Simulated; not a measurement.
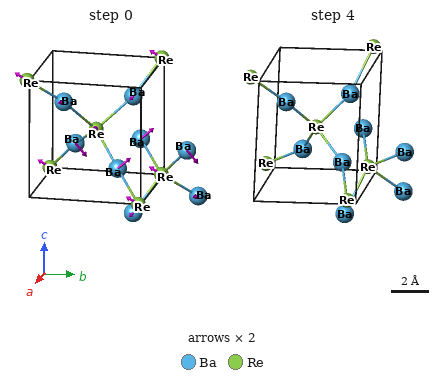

The structure of crystalline Ba2Re (built on the cuprite_224 type) (coarse preliminary run) before (left) and after (right) a relaxation, at one scale. The purple arrows give the displacements (the part carried along by the change of the cell is left out), 2 times their true length.

A ball-and-stick model of the cell of the calculation, seen slightly off an axis.

Computed with an electronic-structure code, DFT PBE, scalar-relativistic, plane waves, PAW. Settings: plane-wave cutoff 420 eV; k-point mesh 4 × 4 × 4; occupations gaussian; smearing width 0.1 eV; no spin polarisation; cell and atoms relaxed; force threshold 0.015 eV/Å; at most 120 steps.

> What changed between the two?

The run was cut off at its time limit before the relaxation converged, so the last structure is only a point on the way. The energy falls by 104 meV per atom in 4 geometry steps. The largest force component goes from 0.94 to 0.41 eV/Å. Pressure: −0.11 GPa at the start and 0.43 GPa at the end. The largest move relative to the cell is that of a Ba atom, 0.51 Å along [−1 2 −2]. Largest moves by element: Ba 0.51 Å, Re 0.40 Å. Cell: a 6.444 → 6.332 Å (−1.7 %), b 6.208 → 5.705 Å (−8.1 %), c 6.521 → 6.667 Å (+2.2 %), α 90.3° → 86.0°, β 90.7° → 94.9°, γ 87.9° → 85.9°. Volume −8.5 %. Near-neighbour distances that change, for instance: Ba–Re 3.059 → 2.641 Å, Ba–Re 2.551 → 2.858 Å, Ba–Re 2.622 → 2.885 Å, Ba–Re 2.863 → 2.702 Å. Among the angles between lasting bonds that change: Ba–Re–Ba 114.2° → 135.9°, Re–Ba–Re 171.9° → 152.7°, Re–Ba–Re 166.7° → 148.1°. The space group stays P1 (No. 1). Cost: 3.1 min on 1 thread of Intel(R) Xeon(R) Platinum 8375C CPU @ 2.90GHz (Ice Lake), with other jobs on the host, peak memory 0.66 GiB.
